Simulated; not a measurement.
# Tl (Tl, isolated atom): the cost of one run

Method: DFT, plane waves (420 eV) with PBE-made PAW files, scalar-relativistic; functionals as named at each step.

## (1) The system in its box

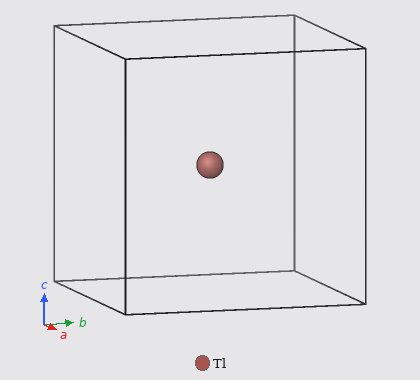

The atom in the periodic box; thallium brown.

Periodic box: 14.0 × 14.4 × 14.8 Å.

Coordinates:

```
CELL_PARAMETERS angstrom
14.00000 0.00000 0.00000
0.00000 14.40000 0.00000
0.00000 0.00000 14.80000
ATOMIC_POSITIONS crystal
Tl 0.50000 0.50000 0.50000
```

## (2) PBE

The run with PBE.

Contents of input.yaml:

```yaml
crystal:
  lattice:
    - [14.0, 0.0, 0.0]
    - [0.0, 14.4, 0.0]
    - [0.0, 0.0, 14.8]
  atoms:
    - { symbol: Tl, position: [0.5, 0.5, 0.5], spin: 0.999 }
  symmetry: { detect: false, time_reversal: true }
hamiltonian:
  xc: pbe
  pseudopotentials:
    kind: paw
    paw:
      Tl: "pseudopotentials/Tl.paw"
basis:
  ecutwfc: 420
  fft_grid_basis: typed
kpoints:
  mp_grid: { grid: [1, 1, 1], shift: [0, 0, 0] }
magnetization:
  spin_polarized: true
scf:
  occupations: { method: fermi_dirac, width: 0.01 }
```

On the command line:

```console
dft run input.yaml --threads 4 --pin off --max-ram 10240MiB --backend cpu --events-out ev --progress --plain --runs-dir out
```

What time and memory should one allow on 4 threads of Arm Neoverse V2, shared host?

About 47 s, with a peak of 1.6 GiB.
